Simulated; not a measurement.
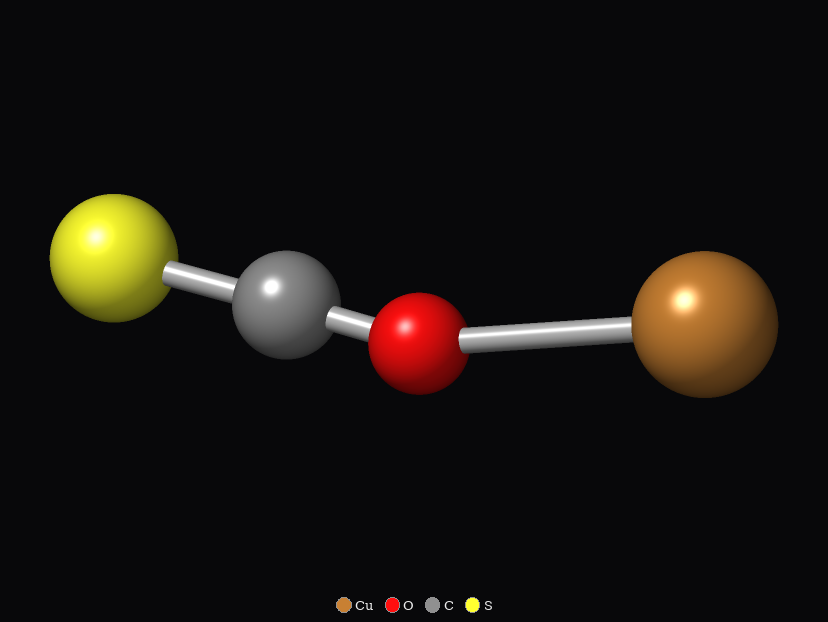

The species has charge +1 and is a spin singlet. Geometry: a pair of rigid molecules at a changed separation. Other spin states may lie lower. Level of theory: RKS PBE0-D4/def2-TZVPPD.

Predict the main results.

The species is CCuOS(+).
- HOMO energy (Kohn–Sham orbital): −12.81 eV
- LUMO energy (Kohn–Sham orbital): −8.87 eV
- HOMO–LUMO gap: 3.94 eV

Run time: the PBE0-D4/def2-TZVPPD run behind this (4 atoms in its input) took 1.2 s of wall time on 4 threads of Intel Xeon 6975P-C. The host was shared, so the time is rough. The program was a development build.
